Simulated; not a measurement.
# PH₄+ (singlet): trial inputs and their diagnosis at distance P1–H3 = 2.530 Å

3 inputs are run for PH₄+ (singlet) as typed; the log has to tell whether the result can be used and what must change.

Method: the settings change from run to run; program: unnamed code, Gaussian basis.

12 further runs of the same task are left out: 10 that didn't finish, 2 set aside as unsound or not needed.

## 1. The geometry

The geometry derives from a PBE0/def2-TZVP stationary point (not a proven minimum). One bond is set to the value named and the two fragments are kept rigid.

5 atoms, charge 1, spin multiplicity 1.

Atoms are counted from 1 here; the program's logs count them from 0.

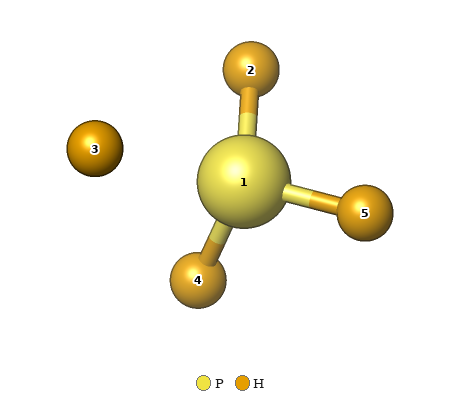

The structure; phosphorus yellow, hydrogen amber; atoms are numbered from 1 in the order of the file.

## 2. Attempt 1

in.yaml reads:

```yaml
crystal:
  periodic: [false, false, false]
  atoms:
    - {symbol: P, position_ang: [0.018829, 0.018717, -0.018778]}
    - {symbol: H, position_ang: [0.826002, 0.829000, 0.789723]}
    - {symbol: H, position_ang: [-1.446068, -1.437507, 1.442176]}
    - {symbol: H, position_ang: [-0.787494, 0.825735, -0.831382]}
    - {symbol: H, position_ang: [0.828958, -0.792406, -0.823471]}
basis:
  gaussian: {orbitals: STO-3G}
total_charge: 1
magnetization: {spin_polarized: false}
hamiltonian: {pseudopotentials: {relativity: none}}
correlation: {method: fic_mrcisd_q, electrons: outside_noble_gas}
```

On the command line:

```sh
$ dft run in.yaml --threads 1 --pin off --events-out ev --progress --plain --max-ram 2393MiB
```

The program printed:

```text
Error: this correlation method needs an active space: name one as the reference
```

It took 0.03 s on 1 thread of Arm Neoverse V1, shared host.

Diagnosis: The run was refused. This method needs an active space and has none. Cure: add an active_space block.

## 3. Attempt 2

in.yaml reads:

```yaml
crystal:
  periodic: [false, false, false]
  atoms:
    - {symbol: P, position_ang: [0.018829, 0.018717, -0.018778]}
    - {symbol: H, position_ang: [0.826002, 0.829000, 0.789723]}
    - {symbol: H, position_ang: [-1.446068, -1.437507, 1.442176]}
    - {symbol: H, position_ang: [-0.787494, 0.825735, -0.831382]}
    - {symbol: H, position_ang: [0.828958, -0.792406, -0.823471]}
basis:
  gaussian: {orbitals: cc-pVDZ}
total_charge: 1
hamiltonian: {xc: pbe}
correlation: {method: fic_mrcisd_q, electrons: valence, active_space: {window: {electrons: 2, orbitals: 2}}}
accuracy: high
```

Launched as before.

The program printed:

```text
Error: invalid value for `correlation.active_space`: it starts from restricted Hartree–Fock orbitals; set hamiltonian.xc: hf without magnetization.spin_polarized
```

It took 0.03 s on 1 thread of Arm Neoverse V1, shared host.

**Diagnosis.** The run was refused. An active space is asked on a functional's orbitals. To mend it, start from Hartree-Fock.

## 4. Attempt 3

in.yaml reads:

```yaml
crystal:
  periodic: [false, false, false]
  atoms:
    - {symbol: P, position_ang: [0.018829, 0.018717, -0.018778]}
    - {symbol: H, position_ang: [0.826002, 0.829000, 0.789723]}
    - {symbol: H, position_ang: [-1.446068, -1.437507, 1.442176]}
    - {symbol: H, position_ang: [-0.787494, 0.825735, -0.831382]}
    - {symbol: H, position_ang: [0.828958, -0.792406, -0.823471]}
basis:
  gaussian: {orbitals: def2-SVPD}
total_charge: 1
correlation: {method: fic_mrcisd_q, electrons: valence, active_space: {window: {electrons: 2, orbitals: 2}, states: [{multiplicity: 1, weights: []}]}}
accuracy: high
```

The command is unchanged.

The program printed:

```text
Error: set 0 has no weights, but each of its states needs one positive weight
```

Wall time 0.03 s (1 thread of Arm Neoverse V1, shared host).

Diagnosis: The run was refused. The list of states asked for (weights, spin or count) can't be met. To mend it, mend what the message names.

## 5. Summary

```tsv
attempt	level	ended	cause	time
1	'fic_mrcisd_q'/STO-3G	refused	this method needs an active space and has none	0.03 s
2	MRCISD+Q(2,2)/cc-pVDZ	refused	an active space is asked on a functional's orbitals	0.03 s
3	MRCISD+Q(2,2)/def2-SVPD	refused	the list of states asked for (weights, spin or count) can't be met	0.03 s
```

3 refused.
